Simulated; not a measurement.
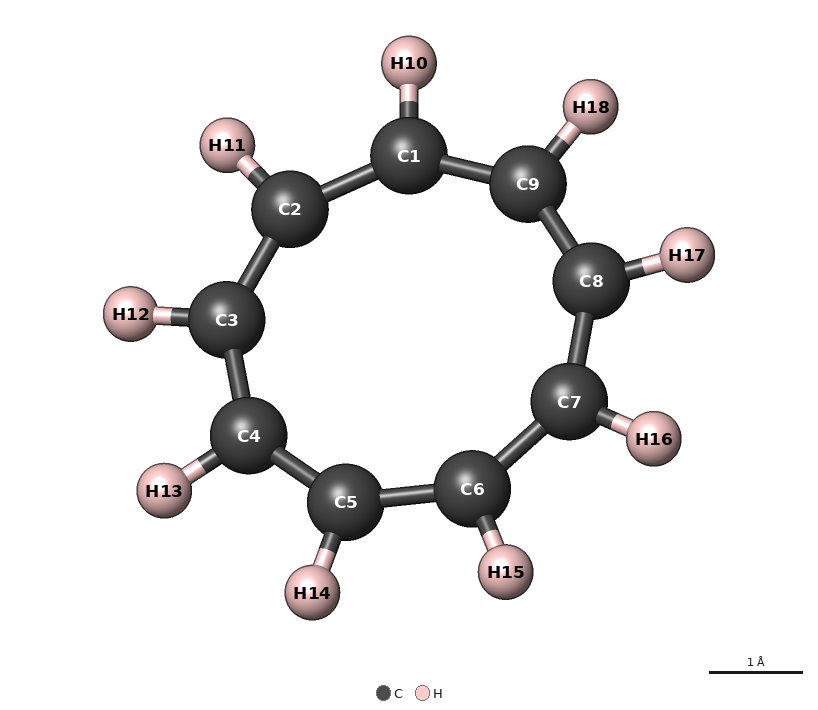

Charge −1, triplet. Geometry: a fixed input geometry, not necessarily a minimum. Basis: def2-SVP. Computed at fixed atoms with the program. R, U and RO name restricted, unrestricted and restricted open-shell orbitals; core potentials come with def2 and Stuttgart sets past Kr, some runs use density fitting (about 1 meV), and each entry rests on the lowest determinant that the runs found.

```xyz
18
charge -1, multiplicity 3
C     2.0613    0.0000    0.0000
C     1.5790    1.3250    0.0000
C     0.3579    2.0300    0.0000
C    -1.0306    1.7851    0.0000
C    -1.9370    0.7050    0.0000
C    -1.9370   -0.7050    0.0000
C    -1.0306   -1.7851    0.0000
C     0.3579   -2.0300    0.0000
C     1.5790   -1.3250    0.0000
H     3.1463    0.0000    0.0000
H     2.4102    2.0224    0.0000
H     0.5464    3.0985    0.0000
H    -1.5731    2.7248    0.0000
H    -2.9565    1.0761    0.0000
H    -2.9565   -1.0761    0.0000
H    -1.5731   -2.7248    0.0000
H     0.5464   -3.0985    0.0000
H     2.4102   -2.0224    0.0000
```

Give total energies (hartree) and ⟨S²⟩ of the determinant for RO-PBE0; RO-ωB97X; ROHF; U-PBE0; UHF.

```json
{"method": "ROHF", "energy (Eh)": "-345.5796", "⟨S²⟩": "2.00"}
{"method": "UHF", "energy (Eh)": "-345.6045", "⟨S²⟩": "2.28"}
{"method": "RO-PBE0", "energy (Eh)": "-347.5325", "⟨S²⟩": "2.00"}
{"method": "U-PBE0", "energy (Eh)": "-347.5366", "⟨S²⟩": "2.03"}
{"method": "RO-ωB97X", "energy (Eh)": "-347.8398", "⟨S²⟩": "2.00"}
```

The spin state was imposed, and no run here compares it with a lower spin, which may lie lower.
